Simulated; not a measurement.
# Calculations on Si2H6F

## 1. Relaxation

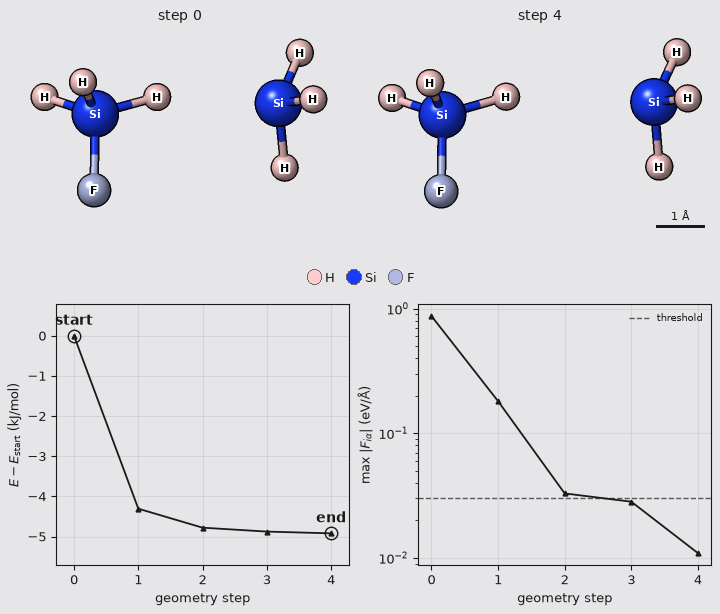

First and last geometry of a relaxation of Si2H6F (multiplicity 2), with the history of the run. Style: ball-and-stick. Shown at a tilt.

The run was meant to prepare an end point of a later path (reaction) calculation, from a guessed geometry; whether the relaxed structure still is that end point isn't judged here.

Theory: UKS PBE/def2-SVP. (collinear spin; force threshold 0.03 eV/Å; at most 50 steps)

Question: Did the run converge, and what did it change?

Answer: It converged. After 4 geometry steps the energy has fallen by 4.92 kJ/mol. Largest force component: 0.87 eV/Å at the start, 0.011 eV/Å at the end. An H atom moves most after the best rigid fit: 0.39 Å. By element the largest moves are H 0.39 Å, Si 0.35 Å, F 0.29 Å. Among the contacts that change: H–Si 1.455 → 1.505 Å. Cost: 4.7 s on 2 threads of Intel(R) Xeon(R) 6975P-C (Granite Rapids), on a shared host, peak memory 0.16 GiB.

Limits of the set-up: the start holds two separate molecules, 2.7 Å apart at their closest, whose relative position is a soft coordinate and is computed without a dispersion correction.

## 2. Relaxation

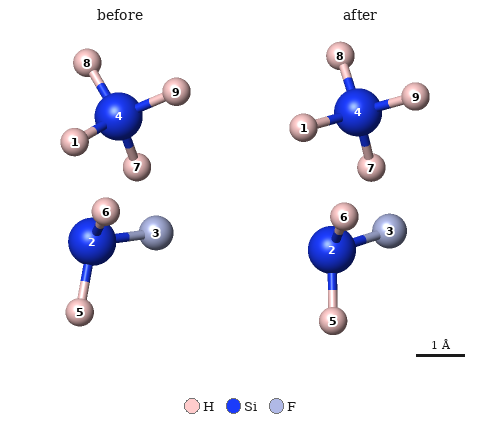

The structure of Si₂H₆F (multiplicity 2) before (left) and after (right) a relaxation, at one scale.

Style: ball-and-stick. Shown from a free direction.

The run was meant to prepare an end point of a later path (reaction) calculation, from a guessed geometry; whether the relaxed structure still is that end point isn't judged here.

Computed with UKS PBE/def2-SVP. (collinear spin; force threshold 0.03 eV/Å; at most 50 steps)

What changed between the two?

Over 8 geometry steps the energy falls by 4.98 kJ/mol. The largest force component goes from 1.1 to 0.028 eV/Å. The atom that moves furthest after the best rigid fit is H1 (0.41 Å). Largest moves by element: H 0.41 Å, Si 0.21 Å, F 0.14 Å. Near-neighbour distances that change, for instance: H1–Si4 1.454 → 1.506 Å, Si2–H5 1.520 → 1.513 Å, Si4–H9 1.508 → 1.502 Å. Cost: 8.4 s on 2 threads of Intel(R) Xeon(R) 6975P-C (Granite Rapids), with other jobs on the host, peak memory 0.18 GiB.

Limits of the set-up: the start holds two separate molecules, 2.7 Å apart at their closest, whose relative position is a soft coordinate and is computed without a dispersion correction.

## 3. Path

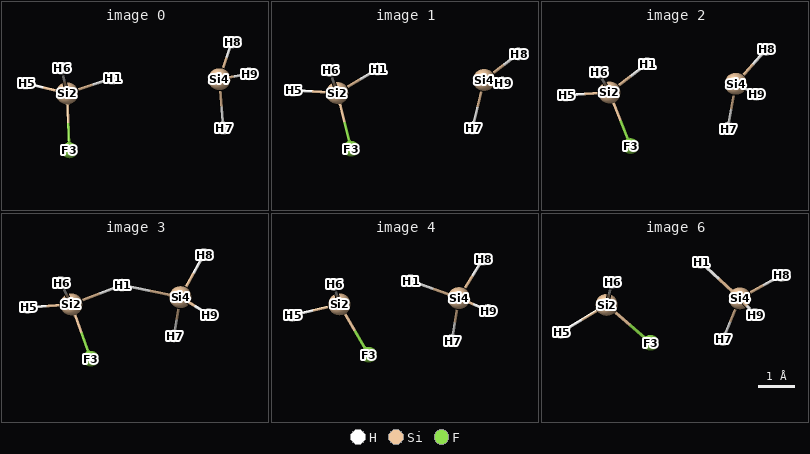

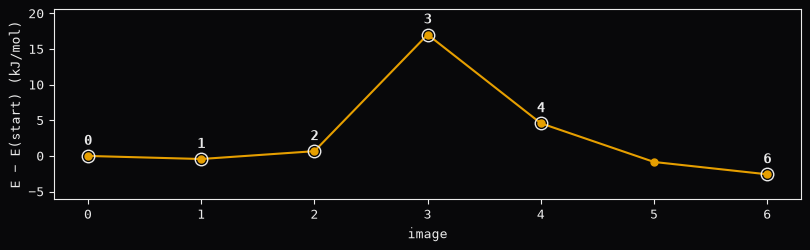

NEB run on Si2H6F (multiplicity 2), made up at the start of SiH3F and SiH$_{3}$. Images are numbered from 0 (start) to 6 (end). A ball-and-stick model, seen at a tilt.

These are results of UKS PBE/def2-SVP, not measurements. Set-up: 5 movable images; climbing image; force threshold 0.05 eV/Å; iteration limit 60; starting path through a guess of the saddle point.

> Read off the barrier and say what moves.

The highest point, image 3, lies 17.0 kJ/mol above the start and 19.6 kJ/mol above the end; the end is at −2.6 kJ/mol relative to the start. A hydrogen atom shifts from one atom to another. Breaking: H1–Si2 (1.50 → 1.73 at the top → 3.28 Å). Forming: H1–Si4 (3.32 → 1.80 at the top → 1.51 Å). The band converged in 16 iterations. The largest component of the band force went from 5.2 to 0.034 eV/Å. The climbing image converged on the top of the path. Its vibrational analysis gives one imaginary mode (694i cm⁻¹), as a transition state must have.

Limits of the set-up: the start holds two separate molecules, 3.3 Å apart at their closest, whose relative position is a soft coordinate and is computed without a dispersion correction.

Cost: 58 s on 2 threads of Intel(R) Xeon(R) 6975P-C (Granite Rapids), with other jobs on the host, peak memory 0.2 GiB.
